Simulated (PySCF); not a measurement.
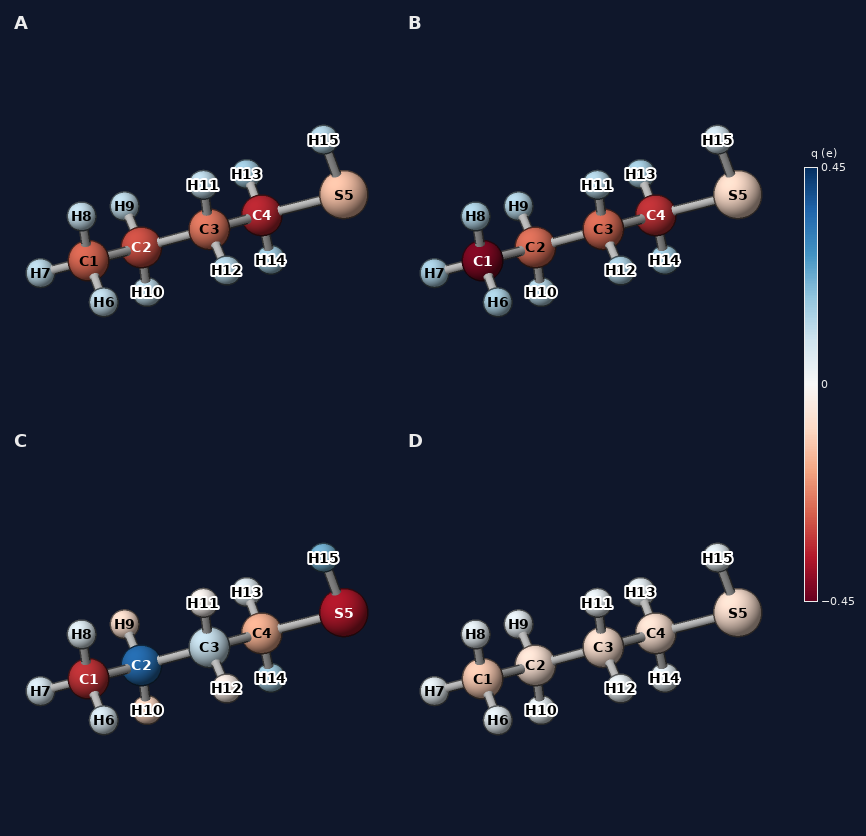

Atomic charges of one calculation by 4 schemes, on one colour scale. Computed geometry: GFN2-xTB optimisation. No frequency run is at hand to confirm it as a minimum. Computed with PBE0/pcSseg-1 (PySCF 2.14.0).

The schemes are ESP-fitted, Hirshfeld, IAO, Mulliken. Which panel shows which?

Answer. A Mulliken, B IAO, C ESP-fitted, D Hirshfeld.

List the charges (e), one line for each set of equivalent atoms.

| atom | Mulliken | IAO | ESP-fitted | Hirshfeld |
| --- | --- | --- | --- | --- |
| C1 | −0.26 | −0.42 | −0.33 | −0.12 |
| C2 | −0.28 | −0.25 | 0.35 | −0.06 |
| C3 | −0.24 | −0.25 | 0.10 | −0.07 |
| C4 | −0.34 | −0.33 | −0.16 | −0.07 |
| S5 | −0.13 | −0.08 | −0.36 | −0.07 |
| H6 | 0.11 | 0.14 | 0.07 | 0.04 |
| H7 | 0.12 | 0.14 | 0.07 | 0.04 |
| H8 | 0.11 | 0.14 | 0.06 | 0.04 |
| H9 | 0.11 | 0.13 | −0.08 | 0.04 |
| H10 | 0.12 | 0.13 | −0.10 | 0.04 |
| H11 | 0.12 | 0.13 | −0.02 | 0.03 |
| H12 | 0.13 | 0.14 | −0.04 | 0.03 |
| H13 | 0.15 | 0.15 | 0.05 | 0.04 |
| H14 | 0.16 | 0.16 | 0.16 | 0.05 |
| H15 | 0.13 | 0.08 | 0.21 | 0.05 |

Timing: the PBE0/pcSseg-1 NMR shielding run behind this (15 atoms in its input) took 14 s of wall time on one thread (processor not recorded).
